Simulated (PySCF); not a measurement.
Core-level calculation, with input and output: CH₇FGeN₂

- system: CH₇FGeN₂
- method: delta-SCF UKS SCAN, pcX-2 on the ionised atom, pcseg-1 elsewhere, non-relativistic (PySCF 2.14.0)

It belongs to a series of runs on one base structure; here: no relativity. Figures and captions count atoms from 1; the log counts them from 0 in places.

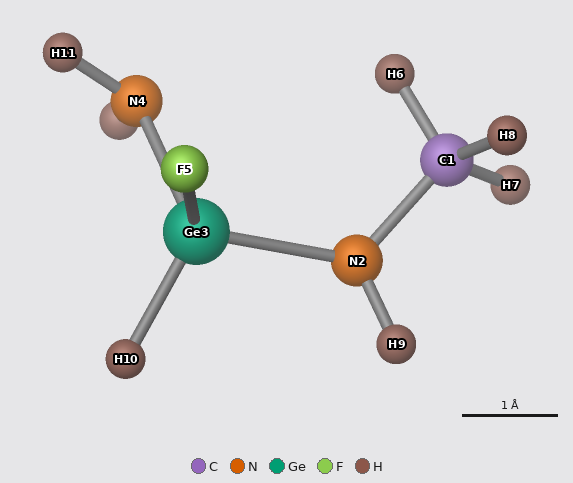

Figure 1. The input geometry (ball-and-stick view, seen at a tilt; atoms are numbered from 1 in the order of the input). Sticks mark near contacts. Bond lengths as drawn: C–H 1.10 to 1.11 Å, C–N 1.45 Å, F–Ge 1.75 Å, Ge–H 1.54 Å, Ge–N 1.80 to 1.81 Å and H–N 1.01 to 1.02 Å.

## Input
```
{"job": {"kind": "xps", "x2c": false}, "charge": 0, "multiplicity": 1}
C     -1.597956    -0.168429     0.088580
N     -0.679660     0.212443    -0.960388
Ge     1.058800     0.564076    -0.664591
N      1.665946    -0.708507     0.475448
F      1.341825     2.026456     0.257551
H     -1.034133    -0.653615     0.899230
H     -2.342049    -0.897733    -0.275634
H     -2.147707     0.683497     0.530311
H     -1.109864     0.672997    -1.754647
H      1.746335     0.808627    -2.016463
H      2.496322    -0.456283     1.002626
H      1.759508    -1.646628     0.099351
```

The first line tells a small driver script what to run in PySCF; the rest is the geometry in Å.

Launched with:
```bash
OMP_NUM_THREADS=1 python <driver script> task.json out
```

## What the program printed
```
ground state, core basis on atom 0 (C), 149 functions
  cycle   1  E = -2328.19694629  |g| = 7.97e-01
  cycle   2  E = -2327.91292922  |g| = 1.44e+00
  cycle   3  E = -2328.32037025  |g| = 1.27e-01
  cycle   4  E = -2328.32240257  |g| = 7.65e-02
  cycle   5  E = -2328.32356059  |g| = 1.53e-02
  cycle   6  E = -2328.32361212  |g| = 5.72e-03
  cycle   7  E = -2328.32361867  |g| = 1.62e-03
  cycle   8  E = -2328.32361998  |g| = 8.57e-04
  cycle   9  E = -2328.32362108  |g| = 1.11e-04
  E(ground) = -2328.45677506 Eh
hole in C 1s of atom 0
  cycle   1  E = -2317.06269431  |g| = 1.50e+00
[... 49 cycles left out ...]
  cycle   1  E = -2302.09108764  |g| = 2.58e+00
  cycle   2  E = -2301.78870944  |g| = 2.23e+00
  cycle   3  E = -2302.78929503  |g| = 6.64e-01
  cycle   4  E = -2302.79808607  |g| = 6.18e-01
  cycle   5  E = -2302.99359904  |g| = 7.81e-02
  cycle   6  E = -2302.99577279  |g| = 5.37e-02
  cycle   7  E = -2302.99708998  |g| = 9.42e-03
  cycle   8  E = -2302.99713438  |g| = 2.28e-03
  cycle   9  E = -2302.99713849  |g| = 8.19e-04
  cycle  10  E = -2302.99713815  |g| = 2.04e-04
  E(ion) = -2303.14068999 Eh   <S^2> = 0.7575   hole on atom = 1.000   binding energy = 690.067 eV
```

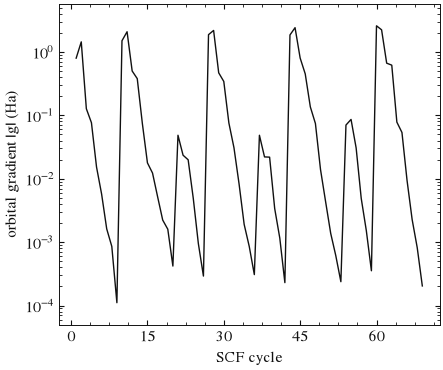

Figure 2. Convergence of the self-consistent field: orbital gradient |g| against the SCF cycle. All cycles printed in the log are drawn one after another.

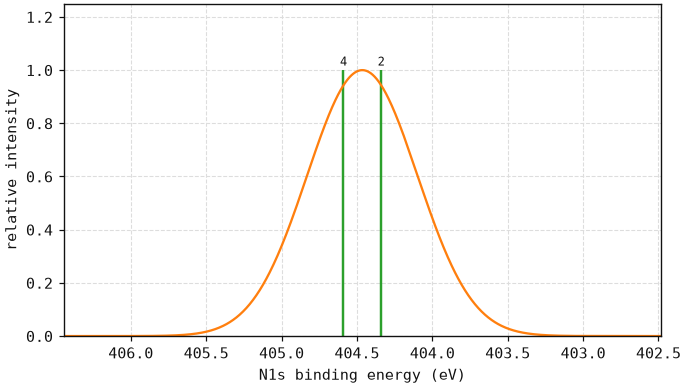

Figure 3. N1s binding energies by ΔSCF of the atoms computed, labelled by atom number, with a Gaussian envelope of 0.8 eV full width. They run from 404.34 eV (atom 2) to 404.59 eV (atom 4).

## Key numbers

| quantity | value |
| --- | --- |
| outcome | converged |
| hardware | 1 CPU thread, shared host |
| wall time | 25 s |
| peak memory | 0.57 GiB |

Hardware used: one thread of Arm Neoverse V1. The machine was shared with other jobs.
